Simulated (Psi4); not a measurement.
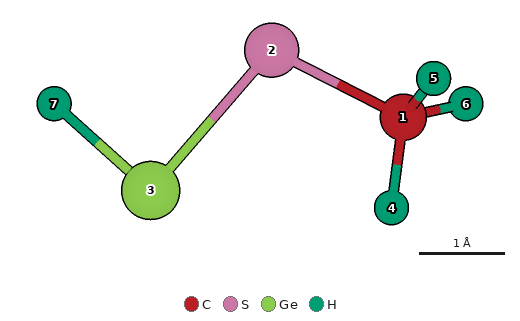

The input geometry (ball-and-stick view, seen at a tilt; atoms are numbered from 1 in the order of the input). Sticks mark near contacts.

Single-point calculation of CH$_{4}$GeS

CH$_{4}$GeS, SMILES C[S][GeH], computed with B3LYP/def2-TZVPP, RKS, dispersion D4 (Psi4 1.11).

The geometry was optimised with PBE0/def2-TZVP.

## Input file (job.inp)
```
memory 3.3 GB

molecule system {
  0 1
  C     -0.831380     0.755000    -0.215050
  S      0.407950     0.068270     0.915040
  Ge     1.328020    -1.539400    -0.252950
  H     -0.825100     0.225980    -1.168560
  H     -0.611930     1.809180    -0.383440
  H     -1.816350     0.665970     0.242890
  H      2.278860    -1.859970     0.985540
  symmetry c1
}

set basis def2-TZVPP
set scf_type df
set dft_radial_points 99
set dft_spherical_points 590

e = energy('b3lyp-d4')
```

Machine: 2 threads of Intel Xeon (Granite Rapids), 192 GiB of memory available, shared host.

Run as:
```bash
psi4 -n 2 job.inp job.out
```

## What the program printed
```
Psi4 1.11 release

   => Loading Basis Set <=

    Name: DEF2-TZVPP
    Role: ORBITAL
    Keyword: BASIS

   => B3LYP-D4(BJ,EEQ)ATM: Empirical Dispersion <=

        a1 =       0.408680
        a2 =       4.538071
       alp =      16.000000
        s6 =       1.000000
        s8 =       2.029294
        s9 =       1.000000
        ga =       3.000000
        gc =       2.000000
        wf =       6.000000

         ---------------------------------------------------------
                                   SCF
                              RKS Reference
                        2 Threads,   3147 MiB Core
         ---------------------------------------------------------

  ==> Geometry <==

    Molecular point group: c1
    Full point group: C1

    Geometry (in Angstrom), charge = 0, multiplicity = 1:

       Center              X                  Y                   Z               Mass
    ------------   -----------------  -----------------  -----------------  -----------------
         C           -1.653635272172     1.589153469688    -0.277799136296    12.000000000000
         S           -0.414305272172     0.902423469688     0.852290863704    31.972071174400
         GE           0.505764727828    -0.705246530312    -0.315699136296    73.921177761000
         H           -1.647355272172     1.060133469688    -1.231309136296     1.007825032230
         H           -1.434185272172     2.643333469688    -0.446189136296     1.007825032230
         H           -2.638605272172     1.500123469688     0.180140863704     1.007825032230
         H            1.456604727828    -1.025816530312     0.922790863704     1.007825032230

  Running in c1 symmetry.

  Rotational constants: A =      0.53839  B =      0.09355  C =      0.08092 [cm^-1]
  Rotational constants: A =  16140.48176  B =   2804.56225  C =   2425.79212 [MHz]
  Nuclear repulsion =  233.566086825519619

  Charge       = 0
  Multiplicity = 1
  Electrons    = 58
  Nalpha       = 29
  Nbeta        = 29

  ==> Algorithm <==

  SCF Algorithm Type is DF.
  DIIS enabled.
  MOM disabled.
  Fractional occupation disabled.
  Guess Type is SAD.
  Energy threshold   = 1.00e-06
  Density threshold  = 1.00e-06
  Integral threshold = 1.00e-12

  ==> Primary Basis <==

  Basis Set: DEF2-TZVPP
    Blend: DEF2-TZVPP
    Number of shells: 65
    Number of basis functions: 177
    Number of Cartesian functions: 199
    Spherical Harmonics?: true
    Max angular momentum: 3

  ==> DFT Potential <==

   => LibXC <=

    Version 7.1.2

   => Composite Functional: B3LYP-D4BJEEQATM <=

    B3LYP-d4bjeeqatm Hyb-GGA Exchange-Correlation Functional

    Deriv               =              1
    GGA                 =           TRUE
    Meta                =          FALSE

    Exchange Hybrid     =           TRUE
    MP2 Hybrid          =          FALSE

   => Exchange Functionals <=

    0.0800   Slater exchange
    0.7200         Becke 88

   => Exact (HF) Exchange <=

    0.2000               HF

   => Correlation Functionals <=

    0.1900   Vosko, Wilk & Nusair (VWN5_RPA)
    0.8100   Lee, Yang & Parr

   => LibXC Density Thresholds  <==

    XC_HYB_GGA_XC_B3LYP:  1.00E-15

   => Molecular Quadrature <=

    Radial Scheme          =       TREUTLER
    Pruning Scheme         =           NONE
    Nuclear Scheme         =       TREUTLER

    Blocking Scheme        =         OCTREE
    BS radius alpha        =              1
    Pruning alpha          =              1
    Radial Points          =             99
    Spherical Points       =            590
    Total Points           =         385939
    Total Blocks           =           2785
    Max Points             =            256
    Max Functions          =            171
    Weights Tolerance      =       1.00E-15

   => Loading Basis Set <=

    Name: (DEF2-TZVPP AUX)
    Role: JKFIT
    Keyword: DF_BASIS_SCF

  ==> Integral Setup <==

  DFHelper Memory: AOs need 0.130 GiB; user supplied 0.900 GiB.
  SCF_SUBTYPE=INCORE selected. In-core MEM_DF algorithm will be used.
  Using in-core AOs.

  ==> MemDFJK: Density-Fitted J/K Matrices <==

    J tasked:                   Yes
    K tasked:                   Yes
    wK tasked:                   No
    Memory [MiB]:               921
    Algorithm:                 Core
    Schwarz Cutoff:           1E-12
    Mask sparsity (%):       5.0177
    Fitting Condition:        1E-10

   => Auxiliary Basis Set <=

  Basis Set: (DEF2-TZVPP AUX)
    Blend: DEF2-UNIVERSAL-JKFIT
    Number of shells: 147
    Number of basis functions: 541
    Number of Cartesian functions: 695
    Spherical Harmonics?: true
    Max angular momentum: 5

  Cached 100.0% of DFT collocation blocks in 1.405 [GiB].

  Minimum eigenvalue in the overlap matrix is 5.1323134992E-04.
  Reciprocal condition number of the overlap matrix is 7.2330610627E-05.
    Using symmetric orthogonalization.

  ==> Pre-Iterations <==

  SCF Guess: Superposition of Atomic Densities via on-the-fly atomic UHF (no occupation information).

   -------------------------
    Irrep   Nso     Nmo
   -------------------------
     A        177     177
   -------------------------
    Total     177     177
   -------------------------

  ==> Iterations <==

                           Total Energy        Delta E     RMS |[F,P]|

   @DF-RKS iter SAD: -2512.16431435769800   -2.51216e+03   0.00000e+00
   @DF-RKS iter   1: -2513.83842784048147   -1.67411e+00   1.83950e-02 ADIIS/DIIS
   @DF-RKS iter   2: -2480.93676448472843    3.29017e+01   7.10704e-02 ADIIS/DIIS
   @DF-RKS iter   3: -2514.88988248879468   -3.39531e+01   1.32294e-02 ADIIS/DIIS
   @DF-RKS iter   4: -2515.75680775575984   -8.66925e-01   1.95846e-03 ADIIS/DIIS
   @DF-RKS iter   5: -2515.79138411425447   -3.45764e-02   1.27340e-03 ADIIS/DIIS
   @DF-RKS iter   6: -2515.81766618485199   -2.62821e-02   1.53573e-04 ADIIS/DIIS
   @DF-RKS iter   7: -2515.81803024347118   -3.64059e-04   3.06170e-05 DIIS
   @DF-RKS iter   8: -2515.81804153079338   -1.12873e-05   1.28000e-05 DIIS
   @DF-RKS iter   9: -2515.81804410579161   -2.57500e-06   6.21484e-06 DIIS
   @DF-RKS iter  10: -2515.81804493794243   -8.32151e-07   8.07820e-07 DIIS
  Energy and wave function converged.

  ==> Post-Iterations <==

   Electrons on quadrature grid:
      Ntotal   =   58.0000004703 ; deviation = 4.703e-07

    Orbital Energies [Eh]
    ---------------------

    Doubly Occupied:

       1A   -398.740520     2A    -88.859616     3A    -49.781654
       4A    -44.304186     5A    -44.301923     6A    -44.300723
       7A    -10.202597     8A     -7.936527     9A     -6.214189
      10A     -5.898534    11A     -5.894345    12A     -5.893981
      13A     -4.390524    14A     -4.384094    15A     -4.379924
      16A     -1.212173    17A     -1.210340    18A     -1.206706
      19A     -1.203832    20A     -1.201435    21A     -0.784116
      22A     -0.647658    23A     -0.498827    24A     -0.438466
      25A     -0.436749    26A     -0.365210    27A     -0.305782
      28A     -0.267581    29A     -0.242408

    Virtual:

      30A     -0.092455    31A      0.001337    32A      0.032210
      33A      0.049334    34A      0.077432    35A      0.094343
      36A      0.107493    37A      0.156419    38A      0.157121
      39A      0.174447    40A      0.201038    41A      0.204318
      42A      0.216192    43A      0.245163    44A      0.251986
      45A      0.264565    46A      0.291440    47A      0.304744
      48A      0.339928    49A      0.365890    50A      0.375191
      51A      0.377280    52A      0.403539    53A      0.427149
      54A      0.456146    55A      0.456312    56A      0.468205
      57A      0.495430    58A      0.505645    59A      0.524693
      60A      0.575197    61A      0.687253    62A      0.700451
      63A      0.732596    64A      0.750717    65A      0.833455
      66A      0.857661    67A      0.882655    68A      0.888843
      69A      0.895722    70A      0.902423    71A      0.910460
      72A      0.941758    73A      0.956391    74A      0.973413
      75A      1.007196    76A      1.017575    77A      1.073656
      78A      1.084673    79A      1.133616    80A      1.180637
      81A      1.187424    82A      1.227280    83A      1.237938
      84A      1.264057    85A      1.304521    86A      1.308750
      87A      1.338551    88A      1.391360    89A      1.411693
      90A      1.421152    91A      1.489422    92A      1.519947
      93A      1.531988    94A      1.533975    95A      1.551721
      96A      1.633484    97A      1.676397    98A      1.678078
      99A      1.716770   100A      1.789982   101A      1.812861
     102A      1.816295   103A      1.856351   104A      1.993993
     105A      2.031977   106A      2.136958   107A      2.269273
     108A      2.269408   109A      2.338282   110A      2.424175
     111A      2.505023   112A      2.515373   113A      2.551043
     114A      2.612147   115A      2.617277   116A      2.662689
     117A      2.691777   118A      2.763712   119A      2.773680
     120A      2.788244   121A      2.896870   122A      2.912998
     123A      2.982499   124A      3.000165   125A      3.064086
     126A      3.086794   127A      3.239832   128A      3.272650
     129A      3.290118   130A      3.325834   131A      3.432243
     132A      3.440919   133A      3.450559   134A      3.490514
     135A      3.561107   136A      3.569874   137A      3.615970
     138A      3.647315   139A      3.738466   140A      3.745587
     141A      3.799638   142A      3.803272   143A      3.839486
     144A      3.915000   145A      3.930604   146A      3.966771
     147A      4.006851   148A      4.058682   149A      4.118130
     150A      4.119250   151A      4.209529   152A      4.223369
     153A      4.317267   154A      4.525979   155A      4.526518
     156A      4.572340   157A      4.766859   158A      5.034781
     159A      5.051623   160A      5.112359   161A      5.115547
     162A      5.161366   163A      5.276380   164A      5.291095
     165A      5.549892   166A      5.551174   167A      5.777560
     168A      6.751593   169A      6.770142   170A      6.774926
     171A      6.852935   172A      7.033013   173A      8.879311
     174A      9.124331   175A      9.337372   176A     19.103943
     177A     23.275766

    Final Occupation by Irrep:
              A
    DOCC [    29 ]
    NA   [    29 ]
    NB   [    29 ]

  @DF-RKS Final Energy: -2515.81804493794243

   => Energetics <=

    Nuclear Repulsion Energy =            233.5660868255196192
    One-Electron Energy =               -3964.3025768169854928
    Two-Electron Energy =                1304.8463283695061818
    DFT Exchange-Correlation Energy =     -89.9187139011706051
    Empirical Dispersion Energy =          -0.0091694148121259
    VV10 Nonlocal Energy =                  0.0000000000000000
    Total Energy =                      -2515.8180449379428865

Computation Completed

Properties will be evaluated at   0.000000,   0.000000,   0.000000 [a0]

Properties computed using the SCF density matrix

 Multipole Moments:

 ------------------------------------------------------------------------------------
     Multipole            Electronic (a.u.)      Nuclear  (a.u.)        Total (a.u.)
 ------------------------------------------------------------------------------------

 L = 1.  Multiply by 2.5417464519 to convert [e a0] to [Debye]
 Dipole X            :          8.3660968           -8.7489894           -0.3828926
 Dipole Y            :        -10.3897028           10.5514393            0.1617365
 Dipole Z            :         -2.8840456            2.4432649           -0.4407807
 Magnitude           :                                                    0.6058490

 ------------------------------------------------------------------------------------

	total time  =          9 seconds =       0.15 minutes

    Psi4 run time: 0:00:08.44
```

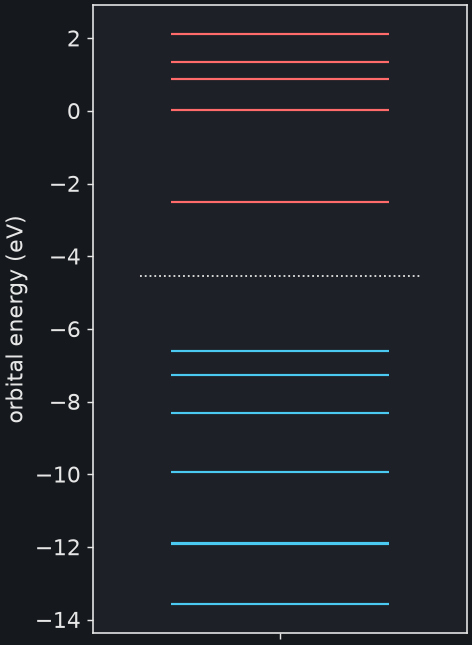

Orbital energies near the frontier; the dotted line parts filled from empty levels, and levels within 0.02 eV of each other stand side by side. Highest filled −6.60 eV, lowest empty −2.52 eV, 4.08 eV apart.

## Summary

```csv
quantity,value
outcome,converged
total energy,−2515.818045 hartree
dispersion energy,−0.009169 hartree
basis functions,177
HOMO,−6.60 eV
LUMO,−2.52 eV
dipole moment,1.54 D
wall time,9.6 s (CPU time 27 s)
peak memory,1.9 GiB
```
